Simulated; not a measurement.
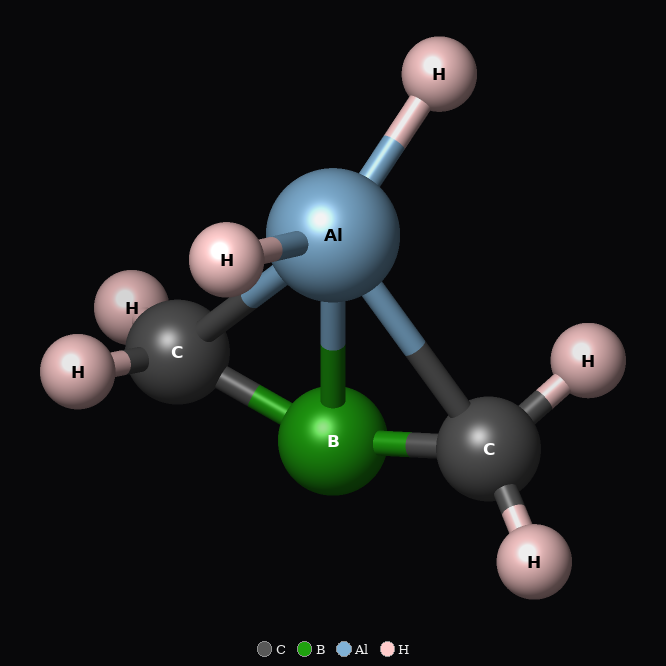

Question: Count the atoms of each element.

Answer: C2H6AlB, 10 atoms: 2 carbon, 6 hydrogen, 1 aluminium and 1 boron.

Question: Count the bonded pairs by element.

Answer: 4 C–H, 2 C–B, 2 Al–H, 2 C–Al, 1 Al–B. Sticks follow a distance rule.

More results for the same structure follow; atom numbers are the same in all pictures, views and colours differ. The computed structure is the end point of a PBE0-D4/def2-TZVP optimisation. No frequency run is at hand to confirm it as a minimum.

## Shape

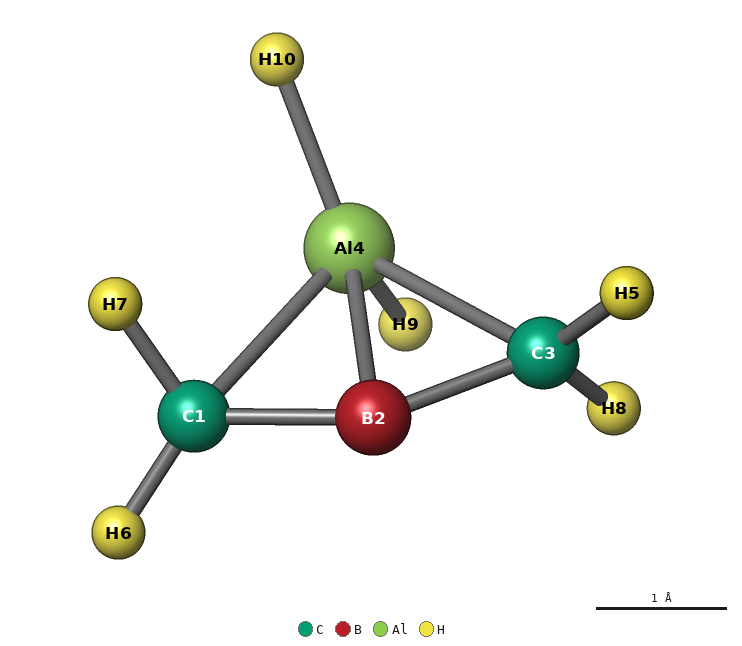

No frequency run is at hand to confirm it as a minimum.

Question: What is the dihedral angle Al4–C1–B2–C3?

Answer: 0° in size, that is syn (eclipsed).

## Dipole moment

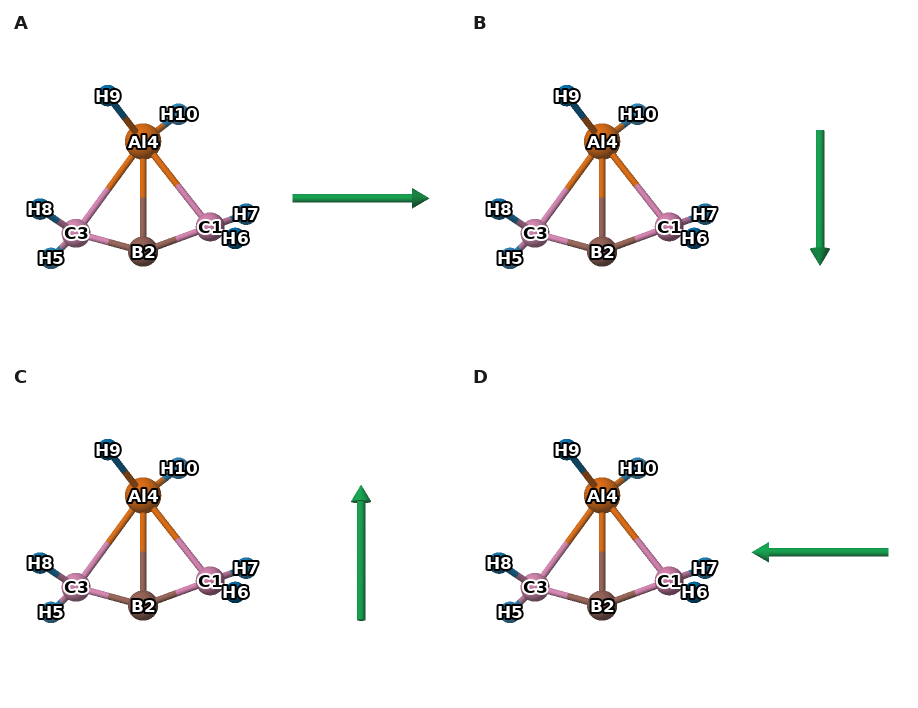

The same molecule four times, each with an arrow. No frequency run is at hand to confirm it as a minimum. Level of theory: RKS PBE0-D4/def2-TZVP.

Question: Which arrow points along the dipole moment, from the negative to the positive end?

Answer: B. The dipole moment is 1.37 D; it points from the side of H9, H10 to the side of B2, H5, H6 (the outermost atoms at the two ends).

## Electronic properties

No frequency run is at hand to confirm it as a minimum. Properties computed with RKS PBE0-D4/def2-TZVPP.

What does the calculation give?

- HOMO energy (Kohn–Sham orbital): −7.41 eV
- LUMO energy (Kohn–Sham orbital): −1.15 eV
- HOMO–LUMO gap: 6.26 eV
- dispersion correction: −15.1 kJ/mol

## Charges

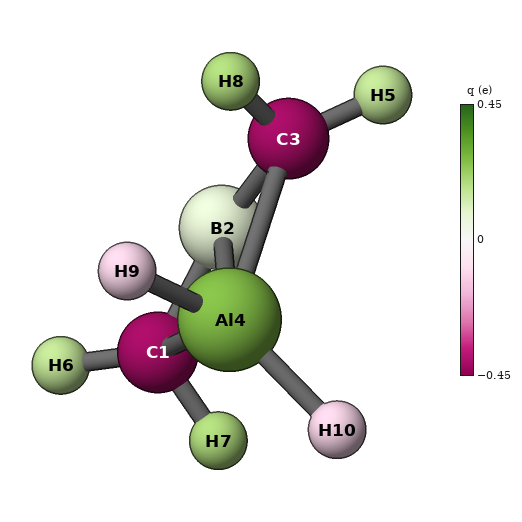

Atoms are coloured by their Mulliken charges. No frequency run is at hand to confirm it as a minimum. Properties computed with RKS PBE0-D4/def2-TZVP.

Question: Which atom carries the highest charge (most positive or least negative)?

Answer: Al4 (0.26 e).

Question: And the lowest?

Answer: C1, C3 (−0.40 e).

List the Mulliken charges.

| atom | value (e) |
| --- | --- |
| C1 | −0.40 |
| B2 | 0.07 |
| C3 | −0.40 |
| Al4 | 0.26 |
| H5 | 0.16 |
| H6 | 0.16 |
| H7 | 0.19 |
| H8 | 0.19 |
| H9 | −0.11 |
| H10 | −0.11 |

Mulliken values depend strongly on the basis set and can even reverse the polarity of a bond.

Wall time of the runs with 10 atoms in the input: PBE0-D4/def2-TZVPP, 3.5 s; PBE0-D4/def2-TZVP, 32 s. They ran on 2 threads of Arm Neoverse V1. Launch command: `dft run in.yaml --threads 2 --pin off --events-out ev --progress --plain --max-ram 4352MiB`. Each time covers all that its run computed. The hosts were shared, and the program was a development build.
